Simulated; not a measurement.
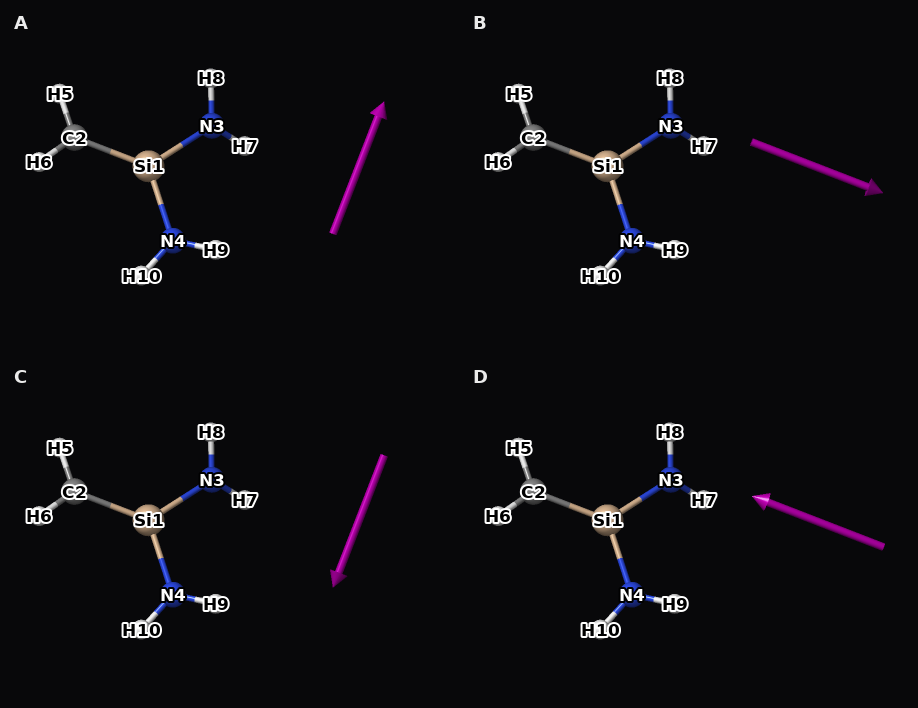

The same molecule four times, each with an arrow. Computed geometry: PBE0-D4/def2-TZVP optimisation. Level of theory: RKS PBE0-D4/def2-TZVP.

Which arrow points along the dipole moment, from the negative to the positive end?

B. The dipole moment is 3.09 D; it points from the side of H5, H6 to the side of H7, H9 (the outermost atoms at the two ends).

Cost: the PBE0-D4/def2-TZVP vibrational analysis behind this (10 atoms in its input) took 84 s of wall time on 4 threads of Arm Neoverse V1. The host was shared with other jobs. The program was a development build.
